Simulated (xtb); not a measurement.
# Geometry relaxation of CuH₂O₂ (charge −1) (part 3 of 3)

Continued. System: CuH₂O₂, charge −1. Method: GFN2-xTB (xtb 6.7.1 later snapshot).  The settings are looser than a standard set-up, so the numbers are not reference values.

Geometry of the input (Å):
```
Cu 0.0280  -0.0545  -0.0191
O  -0.0035  0.0405  1.7017
H  -0.2825  0.8364  2.0367
O  0.0233  0.0516  -1.7970
H  0.3094  -0.8448  -1.9522
```

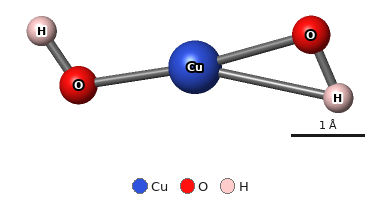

Fig. 1: The input geometry (ball-and-stick view, seen at a tilt). Sticks mark near contacts.

**Results in brief**

```csv
quantity,value
outcome,converged
electrons treated,26
total energy,−13.272791 hartree
dispersion energy,−0.001643 hartree
basis functions,20
HOMO,−2.53 eV
LUMO,4.72 eV
zero-point energy,0.023175 hartree
"wavenumbers, lowest and highest",152 and 3576 cm⁻¹
hardware,"1 thread of Arm Neoverse V1, 24 GiB of memory available, shared host"
peak memory,0.073 GiB
```

Settings noted for this run: method = gfn2-xtb; task = optfreq; opt_level = crude; x = {}; partner = base. These settings are looser than, or depart from, a standard set-up, so the numbers are not reference values for this system. Notes on the run: -1- hessian_numhess: Hessian on incompletely optimized geometry!.

Timing: the xtb run behind this (5 atoms in its input) took 0.07 s (wall time) on one thread of Arm Neoverse V1. Launch command: `xtb mol.xyz --gfn 2 -c -1 --ohess crude > mol.out`. The machine was shared with other jobs.
